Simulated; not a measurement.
**Molecular dynamics of TaH₃Cl₃O₂F (part 1 of 3)**

System: TaH₃Cl₃O₂F.
Method: RKS PBE-D4/def2-SVP.

It belongs to a series of runs on one base structure; here: dynamics from the highest image of the converged band.

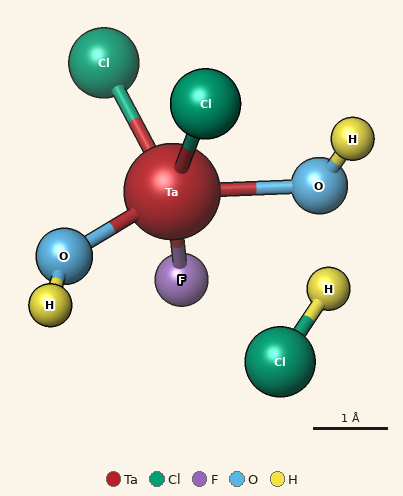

The starting structure (ball-and-stick view, seen at a tilt). Sticks mark near contacts.

## Results in brief

| quantity | value |
| --- | --- |
| outcome | finished |
| mean temperature over the second half | 138 K |
| trajectory | 200 steps, 100 fs |
| ensemble | nve |
| temperature in the input | 300.0 K |
| time step | 0.5 fs |
| potential energy (last step) | −45949.9092 eV |
| mean-field energy (last step) | −45949.6005 eV |
| largest force (length of the vector) (last step) | 1.073 eV/Å |
| hardware | 4 threads of Arm Neoverse V2, 24 GiB of memory available, shared host |
| wall time | 7.9 min (CPU time 30 min) |
| peak memory | 0.23 GiB |

## Notes

So short a trajectory is not equilibrated.

## Input file
```yaml
crystal:
  periodic: [false, false, false]
  atoms:
    - { symbol: Ta, position_ang: [-0.340376, 0.491367, 0.315908] }
    - { symbol: Cl, position_ang: [2.351914, -0.776565, 0.535325] }
    - { symbol: Cl, position_ang: [-0.565752, 0.172688, 2.666007] }
    - { symbol: F, position_ang: [0.384832, 0.778832, -1.409038] }
    - { symbol: Cl, position_ang: [-2.259199, 1.705871, 0.011693] }
    - { symbol: O, position_ang: [-0.843729, -1.289111, -0.024913] }
    - { symbol: H, position_ang: [-0.510368, -2.193956, 0.099475] }
    - { symbol: O, position_ang: [1.128763, 1.748117, 0.867119] }
    - { symbol: H, position_ang: [1.127209, 1.990471, 1.815488] }
    - { symbol: H, position_ang: [2.169905, 0.579984, 0.727436] }
basis:
  gaussian: { orbitals: def2-SVP }
hamiltonian:
  xc: pbe
  dispersion: d4
md:
  timestep: 0.5
  n_steps: 200
  ensemble: nve
  temperature: 300.0
  initial_velocities: maxwell_boltzmann
  seed: 5208
```

Launched with:
```bash
dft run input.yaml --threads 4 --pin off --max-ram 5120MiB --backend cpu --events-out ev --progress --plain --runs-dir out
```

## The program's output
```
Engine: dft, aarch64-unknown-linux-gnu
Functional definition: PBE
  parameter kappa = 0.804
  parameter beta = 0.06672455060314922
  exchange = pbe_x(kappa = kappa, mu = beta*pi^2/3)
  correlation = pbe_c(beta = beta)
1497 factors; their error is unknown
mean field evaluation 1: about -45936.5953 eV, gradient 8.6e1 eV
mean field evaluation 2: about -45682.8762 eV, gradient 3.1e2 eV
mean field evaluation 4: about -45946.9014 eV, gradient 3.6e1 eV
mean field evaluation 8: about -45949.7728 eV, gradient 4.3e-1 eV
mean field evaluation 16: about -45949.6969 eV, gradient 2.6e-3 eV
mean field -45949.69691275 eV, -1688.6202157203 hartree, gradient 2.0e-5 eV, S^2 0.000000; 0 other end points of the search recorded, 0 dependent functions left out
the calculation of the forces begins
reference -45949.69697861 eV, -1688.6202181407 hartree; 46, 46 occupied and 97, 97 virtual orbitals, 1497 factors
md step     0: t =     0.00 fs  T =   300.0 K  F+E_penalty+E_count = -45950.01171785 eV  E_kin = 0.310224 eV  conserved = -45949.70149385 eV  (33 SCF iters)
these checks for a lower state are left out or cut short: starts, cluster_reference, orbital_swaps, neighbouring_geometries, increment
1497 factors; their error is unknown
mean field -45949.69457648 eV, -1688.6201298639 hartree, gradient 2.0e-5 eV, S^2 0.000000; 0 other end points of the search recorded, 0 dependent functions left out
the calculation of the forces begins
reference -45949.69464234 eV, -1688.6201322844 hartree; 46, 46 occupied and 97, 97 virtual orbitals, 1497 factors
md step     1: t =     0.50 fs  T =   297.9 K  F+E_penalty+E_count = -45950.00956564 eV  E_kin = 0.308104 eV  conserved = -45949.70146197 eV  (33 SCF iters, 3 dispersion substeps)
[... from here on the SCF iterations and repeated set-up lines of each step are left out, up to the last step ...]
md step     2: t =     1.00 fs  T =   292.4 K  F+E_penalty+E_count = -45950.00369782 eV  E_kin = 0.302353 eV  conserved = -45949.70134509 eV  (32 SCF iters, 3 dispersion substeps)
md step     3: t =     1.50 fs  T =   285.1 K  F+E_penalty+E_count = -45949.99598800 eV  E_kin = 0.294789 eV  conserved = -45949.70119914 eV  (32 SCF iters, 3 dispersion substeps)
md step     4: t =     2.00 fs  T =   278.2 K  F+E_penalty+E_count = -45949.98874297 eV  E_kin = 0.287647 eV  conserved = -45949.70109555 eV  (32 SCF iters, 3 dispersion substeps)
md step     5: t =     2.50 fs  T =   273.2 K  F+E_penalty+E_count = -45949.98359554 eV  E_kin = 0.282511 eV  conserved = -45949.70108432 eV  (32 SCF iters, 3 dispersion substeps)
md step     6: t =     3.00 fs  T =   270.4 K  F+E_penalty+E_count = -45949.98073356 eV  E_kin = 0.279567 eV  conserved = -45949.70116664 eV  (31 SCF iters, 3 dispersion substeps)
md step     7: t =     3.50 fs  T =   268.4 K  F+E_penalty+E_count = -45949.97887289 eV  E_kin = 0.277575 eV  conserved = -45949.70129745 eV  (31 SCF iters, 3 dispersion substeps)
md step     8: t =     4.00 fs  T =   265.5 K  F+E_penalty+E_count = -45949.97595155 eV  E_kin = 0.274540 eV  conserved = -45949.70141107 eV  (32 SCF iters, 3 dispersion substeps)
md step     9: t =     4.50 fs  T =   259.8 K  F+E_penalty+E_count = -45949.97015009 eV  E_kin = 0.268696 eV  conserved = -45949.70145372 eV  (32 SCF iters, 3 dispersion substeps)
md step    10: t =     5.00 fs  T =   250.8 K  F+E_penalty+E_count = -45949.96074018 eV  E_kin = 0.259335 eV  conserved = -45949.70140488 eV  (31 SCF iters, 3 dispersion substeps)
md step    11: t =     5.50 fs  T =   239.0 K  F+E_penalty+E_count = -45949.94841919 eV  E_kin = 0.247136 eV  conserved = -45949.70128346 eV  (32 SCF iters, 3 dispersion substeps)
md step    12: t =     6.00 fs  T =   226.2 K  F+E_penalty+E_count = -45949.93502197 eV  E_kin = 0.233881 eV  conserved = -45949.70114054 eV  (32 SCF iters, 3 dispersion substeps)
md step    13: t =     6.50 fs  T =   214.4 K  F+E_penalty+E_count = -45949.92272497 eV  E_kin = 0.221685 eV  conserved = -45949.70103994 eV  (32 SCF iters, 3 dispersion substeps)
md step    14: t =     7.00 fs  T =   205.0 K  F+E_penalty+E_count = -45949.91306327 eV  E_kin = 0.212035 eV  conserved = -45949.70102804 eV  (31 SCF iters, 3 dispersion substeps)
md step    15: t =     7.50 fs  T =   198.4 K  F+E_penalty+E_count = -45949.90622029 eV  E_kin = 0.205112 eV  conserved = -45949.70110854 eV  (32 SCF iters, 3 dispersion substeps)
md step    16: t =     8.00 fs  T =   193.1 K  F+E_penalty+E_count = -45949.90096951 eV  E_kin = 0.199730 eV  conserved = -45949.70123959 eV  (32 SCF iters, 3 dispersion substeps)
md step    17: t =     8.50 fs  T =   187.6 K  F+E_penalty+E_count = -45949.89531864 eV  E_kin = 0.193964 eV  conserved = -45949.70135460 eV  (32 SCF iters, 3 dispersion substeps)
md step    18: t =     9.00 fs  T =   180.0 K  F+E_penalty+E_count = -45949.88753321 eV  E_kin = 0.186138 eV  conserved = -45949.70139532 eV  (32 SCF iters, 3 dispersion substeps)
md step    19: t =     9.50 fs  T =   169.9 K  F+E_penalty+E_count = -45949.87703283 eV  E_kin = 0.175694 eV  conserved = -45949.70133927 eV  (32 SCF iters, 3 dispersion substeps)
md step    20: t =    10.00 fs  T =   158.1 K  F+E_penalty+E_count = -45949.86473863 eV  E_kin = 0.163530 eV  conserved = -45949.70120904 eV  (32 SCF iters, 3 dispersion substeps)
md step    21: t =    10.50 fs  T =   146.6 K  F+E_penalty+E_count = -45949.85270808 eV  E_kin = 0.151643 eV  conserved = -45949.70106496 eV  (32 SCF iters, 3 dispersion substeps)
md step    22: t =    11.00 fs  T =   137.5 K  F+E_penalty+E_count = -45949.84319342 eV  E_kin = 0.142216 eV  conserved = -45949.70097764 eV  (32 SCF iters, 3 dispersion substeps)
md step    23: t =    11.50 fs  T =   132.1 K  F+E_penalty+E_count = -45949.83755183 eV  E_kin = 0.136560 eV  conserved = -45949.70099191 eV  (32 SCF iters, 3 dispersion substeps)
md step    24: t =    12.00 fs  T =   130.0 K  F+E_penalty+E_count = -45949.83556234 eV  E_kin = 0.134462 eV  conserved = -45949.70110059 eV  (31 SCF iters, 3 dispersion substeps)
md step    25: t =    12.50 fs  T =   129.9 K  F+E_penalty+E_count = -45949.83553492 eV  E_kin = 0.134286 eV  conserved = -45949.70124877 eV  (32 SCF iters, 3 dispersion substeps)
md step    26: t =    13.00 fs  T =   129.4 K  F+E_penalty+E_count = -45949.83516003 eV  E_kin = 0.133797 eV  conserved = -45949.70136302 eV  (32 SCF iters, 3 dispersion substeps)
md step    27: t =    13.50 fs  T =   126.9 K  F+E_penalty+E_count = -45949.83264826 eV  E_kin = 0.131260 eV  conserved = -45949.70138810 eV  (32 SCF iters, 3 dispersion substeps)
md step    28: t =    14.00 fs  T =   122.1 K  F+E_penalty+E_count = -45949.82758854 eV  E_kin = 0.126275 eV  conserved = -45949.70131304 eV  (32 SCF iters, 3 dispersion substeps)
md step    29: t =    14.50 fs  T =   116.0 K  F+E_penalty+E_count = -45949.82112621 eV  E_kin = 0.119951 eV  conserved = -45949.70117477 eV  (32 SCF iters, 3 dispersion substeps)
md step    30: t =    15.00 fs  T =   110.6 K  F+E_penalty+E_count = -45949.81539189 eV  E_kin = 0.114351 eV  conserved = -45949.70104093 eV  (31 SCF iters, 3 dispersion substeps)
md step    31: t =    15.50 fs  T =   107.8 K  F+E_penalty+E_count = -45949.81245090 eV  E_kin = 0.111473 eV  conserved = -45949.70097748 eV  (32 SCF iters, 3 dispersion substeps)
md step    32: t =    16.00 fs  T =   108.6 K  F+E_penalty+E_count = -45949.81328526 eV  E_kin = 0.112271 eV  conserved = -45949.70101425 eV  (31 SCF iters, 3 dispersion substeps)
md step    33: t =    16.50 fs  T =   112.4 K  F+E_penalty+E_count = -45949.81732915 eV  E_kin = 0.116199 eV  conserved = -45949.70113064 eV  (32 SCF iters, 3 dispersion substeps)
md step    34: t =    17.00 fs  T =   117.5 K  F+E_penalty+E_count = -45949.82277876 eV  E_kin = 0.121509 eV  conserved = -45949.70126960 eV  (32 SCF iters, 3 dispersion substeps)
md step    35: t =    17.50 fs  T =   121.9 K  F+E_penalty+E_count = -45949.82747323 eV  E_kin = 0.126106 eV  conserved = -45949.70136759 eV  (32 SCF iters, 3 dispersion substeps)
md step    36: t =    18.00 fs  T =   124.3 K  F+E_penalty+E_count = -45949.82988581 eV  E_kin = 0.128503 eV  conserved = -45949.70138258 eV  (32 SCF iters, 3 dispersion substeps)
md step    37: t =    18.50 fs  T =   124.2 K  F+E_penalty+E_count = -45949.82978681 eV  E_kin = 0.128478 eV  conserved = -45949.70130884 eV  (32 SCF iters, 3 dispersion substeps)
md step    38: t =    19.00 fs  T =   123.0 K  F+E_penalty+E_count = -45949.82833049 eV  E_kin = 0.127151 eV  conserved = -45949.70117975 eV  (32 SCF iters, 3 dispersion substeps)
md step    39: t =    19.50 fs  T =   122.3 K  F+E_penalty+E_count = -45949.82752660 eV  E_kin = 0.126470 eV  conserved = -45949.70105673 eV  (31 SCF iters, 3 dispersion substeps)
md step    40: t =    20.00 fs  T =   124.0 K  F+E_penalty+E_count = -45949.82927759 eV  E_kin = 0.128274 eV  conserved = -45949.70100393 eV  (32 SCF iters, 3 dispersion substeps)
md step    41: t =    20.50 fs  T =   128.9 K  F+E_penalty+E_count = -45949.83439063 eV  E_kin = 0.133337 eV  conserved = -45949.70105401 eV  (35 SCF iters, 3 dispersion substeps)
md step    42: t =    21.00 fs  T =   136.3 K  F+E_penalty+E_count = -45949.84208521 eV  E_kin = 0.140899 eV  conserved = -45949.70118588 eV  (32 SCF iters, 3 dispersion substeps)
md step    43: t =    21.50 fs  T =   144.1 K  F+E_penalty+E_count = -45949.85032366 eV  E_kin = 0.148990 eV  conserved = -45949.70133339 eV  (32 SCF iters, 3 dispersion substeps)
md step    44: t =    22.00 fs  T =   150.3 K  F+E_penalty+E_count = -45949.85682985 eV  E_kin = 0.155409 eV  conserved = -45949.70142099 eV  (32 SCF iters, 3 dispersion substeps)
md step    45: t =    22.50 fs  T =   153.6 K  F+E_penalty+E_count = -45949.86024734 eV  E_kin = 0.158842 eV  conserved = -45949.70140556 eV  (32 SCF iters, 3 dispersion substeps)
md step    46: t =    23.00 fs  T =   154.3 K  F+E_penalty+E_count = -45949.86080602 eV  E_kin = 0.159508 eV  conserved = -45949.70129818 eV  (32 SCF iters, 3 dispersion substeps)
md step    47: t =    23.50 fs  T =   153.8 K  F+E_penalty+E_count = -45949.86015438 eV  E_kin = 0.158997 eV  conserved = -45949.70115701 eV  (32 SCF iters, 3 dispersion substeps)
md step    48: t =    24.00 fs  T =   154.2 K  F+E_penalty+E_count = -45949.86046534 eV  E_kin = 0.159410 eV  conserved = -45949.70105566 eV  (32 SCF iters, 3 dispersion substeps)
md step    49: t =    24.50 fs  T =   156.9 K  F+E_penalty+E_count = -45949.86330719 eV  E_kin = 0.162264 eV  conserved = -45949.70104290 eV  (32 SCF iters, 3 dispersion substeps)
md step    50: t =    25.00 fs  T =   162.2 K  F+E_penalty+E_count = -45949.86888565 eV  E_kin = 0.167766 eV  conserved = -45949.70111978 eV  (32 SCF iters, 3 dispersion substeps)
md step    51: t =    25.50 fs  T =   169.0 K  F+E_penalty+E_count = -45949.87601680 eV  E_kin = 0.174772 eV  conserved = -45949.70124481 eV  (32 SCF iters, 3 dispersion substeps)
md step    52: t =    26.00 fs  T =   175.4 K  F+E_penalty+E_count = -45949.88275898 eV  E_kin = 0.181399 eV  conserved = -45949.70136014 eV  (32 SCF iters, 3 dispersion substeps)
md step    53: t =    26.50 fs  T =   179.8 K  F+E_penalty+E_count = -45949.88731508 eV  E_kin = 0.185897 eV  conserved = -45949.70141826 eV  (32 SCF iters, 3 dispersion substeps)
md step    54: t =    27.00 fs  T =   181.2 K  F+E_penalty+E_count = -45949.88879020 eV  E_kin = 0.187394 eV  conserved = -45949.70139624 eV  (32 SCF iters, 3 dispersion substeps)
md step    55: t =    27.50 fs  T =   180.1 K  F+E_penalty+E_count = -45949.88755206 eV  E_kin = 0.186249 eV  conserved = -45949.70130261 eV  (32 SCF iters, 3 dispersion substeps)
md step    56: t =    28.00 fs  T =   177.9 K  F+E_penalty+E_count = -45949.88509010 eV  E_kin = 0.183914 eV  conserved = -45949.70117596 eV  (32 SCF iters, 3 dispersion substeps)
md step    57: t =    28.50 fs  T =   176.3 K  F+E_penalty+E_count = -45949.88339266 eV  E_kin = 0.182317 eV  conserved = -45949.70107544 eV  (32 SCF iters, 3 dispersion substeps)
md step    58: t =    29.00 fs  T =   176.9 K  F+E_penalty+E_count = -45949.88402130 eV  E_kin = 0.182967 eV  conserved = -45949.70105470 eV  (31 SCF iters, 3 dispersion substeps)
md step    59: t =    29.50 fs  T =   180.0 K  F+E_penalty+E_count = -45949.88728743 eV  E_kin = 0.186157 eV  conserved = -45949.70113033 eV  (32 SCF iters, 3 dispersion substeps)
md step    60: t =    30.00 fs  T =   184.5 K  F+E_penalty+E_count = -45949.89201276 eV  E_kin = 0.190748 eV  conserved = -45949.70126511 eV  (32 SCF iters, 3 dispersion substeps)
md step    61: t =    30.50 fs  T =   188.3 K  F+E_penalty+E_count = -45949.89610384 eV  E_kin = 0.194717 eV  conserved = -45949.70138678 eV  (32 SCF iters, 3 dispersion substeps)
md step    62: t =    31.00 fs  T =   189.8 K  F+E_penalty+E_count = -45949.89766447 eV  E_kin = 0.196236 eV  conserved = -45949.70142859 eV  (32 SCF iters, 3 dispersion substeps)
md step    63: t =    31.50 fs  T =   188.2 K  F+E_penalty+E_count = -45949.89601441 eV  E_kin = 0.194645 eV  conserved = -45949.70136920 eV  (34 SCF iters, 3 dispersion substeps)
md step    64: t =    32.00 fs  T =   184.5 K  F+E_penalty+E_count = -45949.89202432 eV  E_kin = 0.190781 eV  conserved = -45949.70124301 eV  (31 SCF iters, 3 dispersion substeps)
md step    65: t =    32.50 fs  T =   180.3 K  F+E_penalty+E_count = -45949.88760222 eV  E_kin = 0.186484 eV  conserved = -45949.70111795 eV  (32 SCF iters, 3 dispersion substeps)
md step    66: t =    33.00 fs  T =   177.6 K  F+E_penalty+E_count = -45949.88466229 eV  E_kin = 0.183606 eV  conserved = -45949.70105585 eV  (31 SCF iters, 3 dispersion substeps)
md step    67: t =    33.50 fs  T =   177.1 K  F+E_penalty+E_count = -45949.88417712 eV  E_kin = 0.183097 eV  conserved = -45949.70107990 eV  (32 SCF iters, 3 dispersion substeps)
md step    68: t =    34.00 fs  T =   178.6 K  F+E_penalty+E_count = -45949.88580655 eV  E_kin = 0.184638 eV  conserved = -45949.70116905 eV  (32 SCF iters, 3 dispersion substeps)
md step    69: t =    34.50 fs  T =   180.8 K  F+E_penalty+E_count = -45949.88820333 eV  E_kin = 0.186927 eV  conserved = -45949.70127677 eV  (31 SCF iters, 3 dispersion substeps)
md step    70: t =    35.00 fs  T =   182.2 K  F+E_penalty+E_count = -45949.88972574 eV  E_kin = 0.188370 eV  conserved = -45949.70135603 eV  (31 SCF iters, 3 dispersion substeps)
md step    71: t =    35.50 fs  T =   181.6 K  F+E_penalty+E_count = -45949.88917546 eV  E_kin = 0.187800 eV  conserved = -45949.70137572 eV  (32 SCF iters, 3 dispersion substeps)
md step    72: t =    36.00 fs  T =   178.9 K  F+E_penalty+E_count = -45949.88629328 eV  E_kin = 0.184967 eV  conserved = -45949.70132656 eV  (32 SCF iters, 3 dispersion substeps)
md step    73: t =    36.50 fs  T =   174.7 K  F+E_penalty+E_count = -45949.88189673 eV  E_kin = 0.180672 eV  conserved = -45949.70122500 eV  (32 SCF iters, 3 dispersion substeps)
md step    74: t =    37.00 fs  T =   170.7 K  F+E_penalty+E_count = -45949.87760974 eV  E_kin = 0.176498 eV  conserved = -45949.70111130 eV  (32 SCF iters, 3 dispersion substeps)
md step    75: t =    37.50 fs  T =   168.4 K  F+E_penalty+E_count = -45949.87521236 eV  E_kin = 0.174173 eV  conserved = -45949.70103985 eV  (32 SCF iters, 3 dispersion substeps)
md step    76: t =    38.00 fs  T =   169.0 K  F+E_penalty+E_count = -45949.87579757 eV  E_kin = 0.174745 eV  conserved = -45949.70105236 eV  (31 SCF iters, 3 dispersion substeps)
md step    77: t =    38.50 fs  T =   172.1 K  F+E_penalty+E_count = -45949.87914334 eV  E_kin = 0.177994 eV  conserved = -45949.70114908 eV  (32 SCF iters, 3 dispersion substeps)
md step    78: t =    39.00 fs  T =   176.4 K  F+E_penalty+E_count = -45949.88372397 eV  E_kin = 0.182442 eV  conserved = -45949.70128171 eV  (32 SCF iters, 3 dispersion substeps)
md step    79: t =    39.50 fs  T =   179.9 K  F+E_penalty+E_count = -45949.88745687 eV  E_kin = 0.186078 eV  conserved = -45949.70137890 eV  (32 SCF iters, 3 dispersion substeps)
md step    80: t =    40.00 fs  T =   181.2 K  F+E_penalty+E_count = -45949.88879526 eV  E_kin = 0.187406 eV  conserved = -45949.70138889 eV  (32 SCF iters, 3 dispersion substeps)
md step    81: t =    40.50 fs  T =   180.1 K  F+E_penalty+E_count = -45949.88752285 eV  E_kin = 0.186213 eV  conserved = -45949.70131019 eV  (32 SCF iters, 3 dispersion substeps)
md step    82: t =    41.00 fs  T =   177.6 K  F+E_penalty+E_count = -45949.88479046 eV  E_kin = 0.183601 eV  conserved = -45949.70118947 eV  (32 SCF iters, 3 dispersion substeps)
md step    83: t =    41.50 fs  T =   175.3 K  F+E_penalty+E_count = -45949.88241598 eV  E_kin = 0.181324 eV  conserved = -45949.70109241 eV  (31 SCF iters, 3 dispersion substeps)
md step    84: t =    42.00 fs  T =   174.9 K  F+E_penalty+E_count = -45949.88189488 eV  E_kin = 0.180831 eV  conserved = -45949.70106388 eV  (32 SCF iters, 3 dispersion substeps)
md step    85: t =    42.50 fs  T =   176.6 K  F+E_penalty+E_count = -45949.88369518 eV  E_kin = 0.182586 eV  conserved = -45949.70110956 eV  (34 SCF iters, 3 dispersion substeps)
md step    86: t =    43.00 fs  T =   179.8 K  F+E_penalty+E_count = -45949.88714987 eV  E_kin = 0.185949 eV  conserved = -45949.70120067 eV  (32 SCF iters, 3 dispersion substeps)
md step    87: t =    43.50 fs  T =   183.3 K  F+E_penalty+E_count = -45949.89088162 eV  E_kin = 0.189587 eV  conserved = -45949.70129507 eV  (32 SCF iters, 3 dispersion substeps)
md step    88: t =    44.00 fs  T =   185.8 K  F+E_penalty+E_count = -45949.89344856 eV  E_kin = 0.192092 eV  conserved = -45949.70135700 eV  (32 SCF iters, 3 dispersion substeps)
md step    89: t =    44.50 fs  T =   186.2 K  F+E_penalty+E_count = -45949.89391267 eV  E_kin = 0.192547 eV  conserved = -45949.70136552 eV  (31 SCF iters, 3 dispersion substeps)
md step    90: t =    45.00 fs  T =   184.6 K  F+E_penalty+E_count = -45949.89217696 eV  E_kin = 0.190860 eV  conserved = -45949.70131716 eV  (32 SCF iters, 3 dispersion substeps)
md step    91: t =    45.50 fs  T =   181.6 K  F+E_penalty+E_count = -45949.88903269 eV  E_kin = 0.187804 eV  conserved = -45949.70122861 eV  (32 SCF iters, 3 dispersion substeps)
md step    92: t =    46.00 fs  T =   178.7 K  F+E_penalty+E_count = -45949.88587802 eV  E_kin = 0.184740 eV  conserved = -45949.70113788 eV  (32 SCF iters, 3 dispersion substeps)
md step    93: t =    46.50 fs  T =   177.0 K  F+E_penalty+E_count = -45949.88411928 eV  E_kin = 0.183027 eV  conserved = -45949.70109184 eV  (33 SCF iters, 3 dispersion substeps)
md step    94: t =    47.00 fs  T =   177.3 K  F+E_penalty+E_count = -45949.88444634 eV  E_kin = 0.183324 eV  conserved = -45949.70112244 eV  (33 SCF iters, 3 dispersion substeps)
md step    95: t =    47.50 fs  T =   179.0 K  F+E_penalty+E_count = -45949.88635866 eV  E_kin = 0.185137 eV  conserved = -45949.70122185 eV  (33 SCF iters, 3 dispersion substeps)
md step    96: t =    48.00 fs  T =   180.8 K  F+E_penalty+E_count = -45949.88830407 eV  E_kin = 0.186965 eV  conserved = -45949.70133950 eV  (33 SCF iters, 3 dispersion substeps)
md step    97: t =    48.50 fs  T =   180.9 K  F+E_penalty+E_count = -45949.88845373 eV  E_kin = 0.187043 eV  conserved = -45949.70141104 eV  (33 SCF iters, 3 dispersion substeps)
md step    98: t =    49.00 fs  T =   178.2 K  F+E_penalty+E_count = -45949.88568761 eV  E_kin = 0.184291 eV  conserved = -45949.70139662 eV  (33 SCF iters, 3 dispersion substeps)
md step    99: t =    49.50 fs  T =   173.0 K  F+E_penalty+E_count = -45949.88019833 eV  E_kin = 0.178892 eV  conserved = -45949.70130607 eV  (32 SCF iters, 3 dispersion substeps)
```
